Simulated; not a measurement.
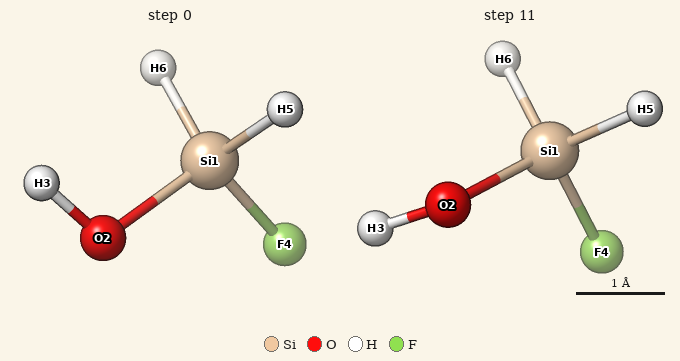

The structure of SiH$_{3}$OF before (left) and after (right) a relaxation, at one scale.

A ball-and-stick model, seen at a tilt.

The run prepares the start of a later molecular dynamics calculation, from a guessed geometry.

Theory: RKS PBE0-D4/def2-SVP. (no spin polarisation; force threshold 0.02 eV/Å; at most 40 steps)

> Summarise the run.

H3 moves most after the best rigid fit: 0.67 Å. By element the largest moves are H 0.67 Å, O 0.51 Å, F 0.28 Å, Si 0.14 Å. Among the contacts that change: O2–H3 1.010 → 0.961 Å, Si1–O2 1.680 → 1.647 Å, Si1–F4 1.590 → 1.622 Å, Si1–H6 1.459 → 1.489 Å. Bond angles that change, for instance: Si1–O2–H3 109.5° → 118.2°, H5–Si1–H6 109.5° → 113.5°, F4–Si1–H6 109.5° → 105.9°. Among other motions, groups turn about Si1–O2 by about 95°. After 10 accepted moves (11 points after the start) the energy has fallen by 22.5 kJ/mol. Largest force component: 2 eV/Å at the start, 0.0022 eV/Å at the end. The line search rejected the trial step at point 9 of the run, counted from 0.

Timing: the PBE0-D4/def2-SVP relaxation behind this (6 atoms in its input) took 17 s of wall time on one thread of Arm Neoverse V2, with a peak memory of 0.13 GiB. The host was shared with other jobs. The program was a development build.
